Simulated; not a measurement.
# LiBe2P2: relaxing a made-up structure, part 2 of 2

This structure for LiBe2P2 is made up. Its elements were placed in a known structure type with a cell scaled to their sizes. What cell does the guess relax to, and how far off was it?

DFT, PBE, plane-wave PAW, files of the set soft_1, scalar-relativistic, no spin, cell and ions relaxed at zero pressure; PAW set soft_1 (the session's first sound run).

So far: Set-up; Relaxing cell and atoms. The relaxed cell has a = 3.586, c = 10.745 Å (conventional setting).

## Step 3: Electronic structure of the relaxed cell

With the geometry fixed, one more self-consistent run, with a narrower smearing and the mesh shown in its input, gives the bands, and its pressure, and its forces where symmetry allows any, show how far the geometry depends on these settings.

This step: DFT, PBE, plane-wave PAW, files of the set soft_1, scalar-relativistic, no spin, bands and density of states at the relaxed cell; PAW set soft_1.

input.yaml reads:

```yaml
crystal:
  lattice:
    - [-1.7932492721, 1.7932492721, 5.3725009666]
    - [1.7932492721, -1.7932492721, 5.3725009666]
    - [1.7932492721, 1.7932492721, -5.3725009666]
  atoms:
    - { symbol: P, position: [0.6322947298, 0.6322947298, 0.0] }
    - { symbol: P, position: [0.3677052702, 0.3677052702, 0.0] }
    - { symbol: Be, position: [0.25, 0.75, 0.5] }
    - { symbol: Be, position: [0.75, 0.25, 0.5] }
    - { symbol: Li, position: [0.0, 0.0, 0.0] }
kpoints:
  mp_grid: { grid: [12, 12, 12] }
  band_path:
    path:
      - [[0.0, 0.0, 0.0], [-0.5, 0.5, 0.0], [-0.5, 0.5, -0.05570553], [-0.27785277, 0.27785277, -0.27785277], [0.0, 0.0, 0.0], [0.5, 0.5, -0.5], [0.27785277, 0.72214723, -0.72214723], [0.0, 0.5, -0.5], [-0.25, 0.75, -0.25], [0.05570553, 0.94429447, -0.5], [0.5, 0.5, -0.5]]
      - [[-0.5, 0.5, 0.0], [-0.25, 0.75, -0.25]]
    npoints: 7
scf:
  occupations: { method: fermi_dirac, width: 0.03 }
  n_extra_bands: 9
hamiltonian:
  xc: pbe
  pseudopotentials: { kind: paw, paw: { folder: soft_1 } }
output:
  forces: true
  stress: true
  write_bands: true
  dos: { projected: true }
  write_density: true
  write_potential: true
  elf: true
  volumetric_format: npy
```

Command:

```
$ dft run input.yaml --threads 4 --pin off --max-ram 10240MiB --backend cpu --events-out ev --progress --plain --runs-dir out
```

Numbers of over 12 decimals in the logs are rounded to 6 here.

The log of the run:

```text
[...]
Crystal: 5 atoms, lattice volume = 69.106 Å³
Basis set: ecut = 420 eV, 1329 PW (Γ), exchange–correlation on 80×80×80 points (8 copies of the dense FFT grid, shifted against one another)
Bands: 18, of which v1, the nominal top of the filled ones, is band 9 counted from 1 (8 counted from 0)
Symmetry: 16 space group operations
[...]
k-points: 163 of 1728
[...]
SCF iter   1: F=—  HF=-1903.398830 eV  |F-HF|=—  |Δ(HF+E_count)|=         —  Δρ=2.94e-2  dr2=1.14e0  ethr=3.10e-3  ⟨swp⟩=7.1  Hψ=20707  notcnv=0
[...]
SCF iter   8: F=-1903.105835 eV  HF=-1903.105835 eV  |F-HF|=5.60e-9  |Δ(HF+E_count)|=   4.08e-7  Δρ=4.23e-6  dr2=1.69e-8  ethr=5.88e-10  ⟨swp⟩=16.4  Hψ=23582  notcnv=0
SCF 1 converged in 8 iterations: F = -1903.105835 eV  dr2 = 1.69e-8
[...]
NSCF: frozen V_eff on 79 k-points
SCF converged after 8 iterations
Free energy (F): -1903.105835 eV
[...]
Internal energy: -1903.101923 eV  (E = F + TS)
E sigma→0 (E₀):  -1903.103879 eV
Entropy (-TS):   -0.003912 eV (-0.782 meV/atom)
Fermi energy:    6.055979 eV
[...]
--- Forces (eV/Å), atoms counted from 1 ---
  atom   1  P      0.00000000     0.00000000     0.00410295
  atom   2  P      0.00000000     0.00000000    -0.00410295
  atom   3  Be    -0.00000000     0.00000000     0.00000000
  atom   4  Be    -0.00000000     0.00000000     0.00000000
  atom   5  Li     0.00000000    -0.00000000     0.00000000
  max |Σ_I F_I| component: 5.03e-17 eV/Å
--- Stress (GPa, compression-positive) ---
       -0.077170      -0.000000       0.000000
       -0.000000      -0.077170       0.000000
        0.000000       0.000000       0.232855
  P = ⅓ Tr σ = 0.0262 GPa (0.262 kbar)
--- Band table (eV; the first three rows and the last of 163) ---
  k-point 0: bands = [... 5 lower, 3.2058, 5.6392, 5.6392, 6.3689, 9.0496, 9.2381, 9.8676, 10.3839, ... 5 higher]
  k-point 1: bands = [... 5 lower, 2.9941, 5.1182, 5.2327, 6.9609, 9.6481, 9.7377, 9.9090, 10.9111, ... 5 higher]
  k-point 2: bands = [... 5 lower, 2.5068, 4.1741, 4.3423, 7.6758, 10.3519, 10.4656, 10.7081, 11.1461, ... 5 higher]
  k-point 162: bands = [... 5 lower, 3.4327, 4.4623, 6.6293, 6.6293, 7.6583, 8.6617, 9.7897, 10.4943, ... 5 higher]
```

It took 1.7 s on 4 threads of AMD EPYC 9B45 (Zen 5), shared host; peak memory 0.55 GiB.

This step gave:

```
free energy             : -1903.1058 eV
energy at zero smearing : -1903.1039 eV
smearing term TS        : 0.003912 eV
Fermi energy            : 6.056 eV
pressure                : 0.02617 GPa
```

bands.tsv at the labelled points (eV, zero at the Fermi level; the bands that come nearest the Fermi level along the path):

| point | band 6 | band 7 | band 8 | band 9 | band 10 | band 11 | band 12 | band 13 |
| --- | --- | --- | --- | --- | --- | --- | --- | --- |
| Γ | -2.85 | -0.42 | -0.42 | 0.31 | 2.99 | 3.18 | 3.81 | 4.33 |
| X | -4.09 | -3.96 | -2.81 | -1.44 | 2.09 | 2.16 | 3.90 | 4.84 |
| Y | -4.54 | -3.45 | -2.75 | -1.39 | 2.13 | 2.23 | 3.76 | 4.80 |
| S | -2.97 | -1.56 | -0.52 | -0.02 | 3.05 | 3.25 | 4.49 | 4.83 |
| Γ | -2.85 | -0.42 | -0.42 | 0.31 | 2.99 | 3.18 | 3.81 | 4.33 |
| Z | -2.62 | -1.59 | 0.57 | 0.57 | 1.60 | 2.61 | 3.73 | 4.44 |
| S1 | -2.97 | -1.56 | -0.52 | -0.02 | 3.05 | 3.25 | 4.49 | 4.83 |
| N | -2.64 | -1.23 | -0.88 | -0.35 | 3.44 | 3.84 | 4.69 | 4.93 |
| P | -4.09 | -3.35 | -3.35 | -1.46 | 2.46 | 3.13 | 3.13 | 3.41 |
| Y1 | -4.54 | -3.45 | -2.75 | -1.39 | 2.13 | 2.23 | 3.76 | 4.80 |
| Z | -2.62 | -1.59 | 0.57 | 0.57 | 1.60 | 2.61 | 3.73 | 4.44 |
| X | -4.09 | -3.96 | -2.81 | -1.44 | 2.09 | 2.16 | 3.90 | 4.84 |
| P | -4.09 | -3.35 | -3.35 | -1.46 | 2.46 | 3.13 | 3.13 | 3.41 |

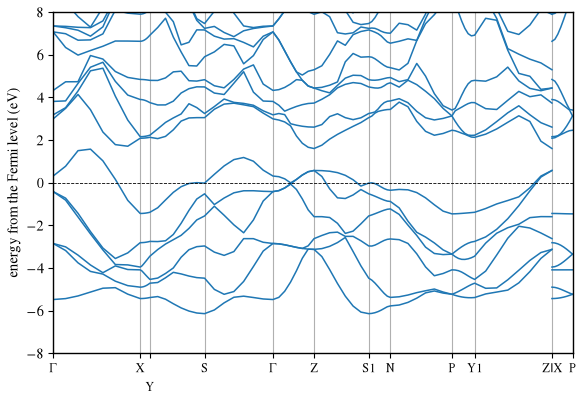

Bands along the path. 3 bands lie wholly below the window drawn.

States per cell as run, both spins, in windows of 1 eV, from dos.tsv (zero at the Fermi level):

```csv
from,to,total
-8,-7,0.00
-7,-6,0.03
-6,-5,1.85
-5,-4,1.92
-4,-3,1.96
-3,-2,2.27
-2,-1,1.21
-1,0,1.77
0,1,0.80
1,2,0.27
2,3,1.13
3,4,2.69
4,5,3.04
5,6,2.24
```

Below -8 eV lie 6.0 more states.

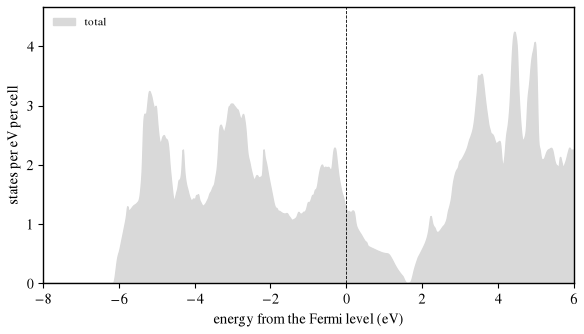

Total density of states, smoothed over about 0.04 eV.

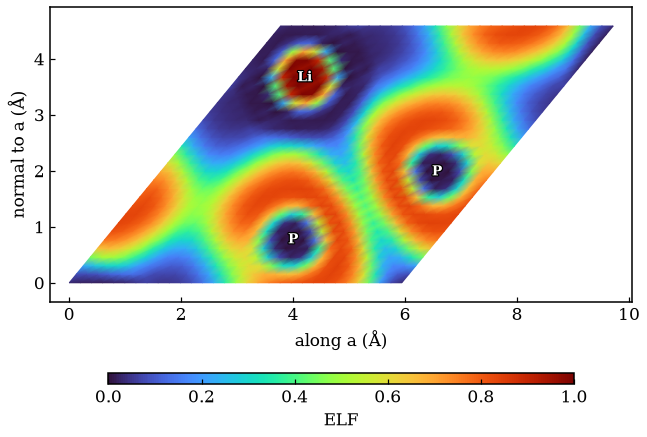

ELF in the ab plane of the cell as run, not the conventional one, at fractional z = 0.000, with atoms of P and Li within 0.2 Å of it. It is the smooth field of the valence electrons, not physical close to the nuclei. The map starts off the cell's origin, so that atoms lie inside it.

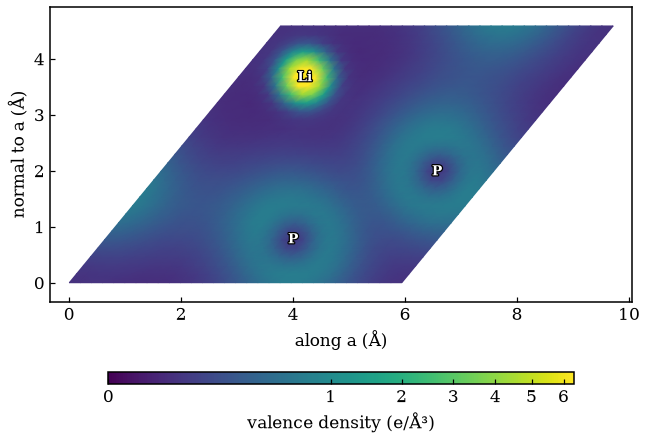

Valence density in the ab plane of the cell as run, not the conventional one, at fractional z = 0.000, with atoms of P and Li within 0.2 Å of it. It is the smooth field of the valence electrons, not physical close to the nuclei. The map starts off the cell's origin, so that atoms lie inside it. The colour scale is stretched toward low values.

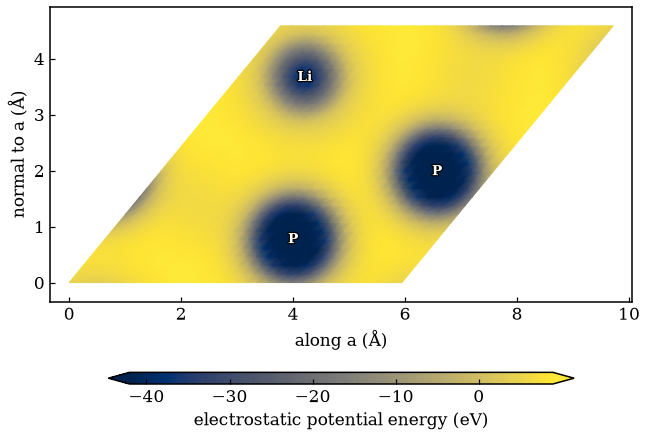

Electrostatic potential energy in the ab plane of the cell as run, not the conventional one, at fractional z = 0.000, with atoms of P and Li within 0.2 Å of it. With pseudopotentials it is smooth inside the atoms' cores, unlike the true potential. The map starts off the cell's origin, so that atoms lie inside it.

## Step 4: Outcome

* space group, relaxed: I4/mmm
* conventional cell: a = 3.586, b = 3.586, c = 10.745 Å; α = 90.0°, β = 90.0°, γ = 90.0°
* volume per atom: 13.82 Å³ (guess 12.55)

In words: LiBe2P2 relaxes to I4/mmm with a = 3.586, b = 3.586 and c = 10.745 Å. The guessed volume was 9 % too small. The space group I4/mmm was held in the relaxation, so the end point is a stationary structure within it and may be a saddle against distortions or other arrangements. Bands cross the Fermi level, so it is a metal or semimetal at this level. The electron count is odd, which forces that without spin polarisation or a larger cell. On the 12×12×12 mesh with the narrower smearing (relaxed on 10×10×10) the largest force component is 0.004 eV/Å and the largest stress component is 0.233 GPa, against the relaxation's thresholds of 0.015 eV/Å and 0.05 GPa. The cutoff wasn't tested. A vector of the cell changed its length by 13 %, more than the volume shows. No dispersion term is used, so weakly bound directions may come out too long. Nothing here tests whether the compound is stable against decomposition.

[Logs are printed without paths, hosts, clocks, repeated set-up lines and the standing remarks that a program may print on its own settings, such as how far it seeks lower states.]

[Hosts, paths, dates, database ids (printed as entryN), source tags and the programs' standing remarks are cut or masked in the printed files.]
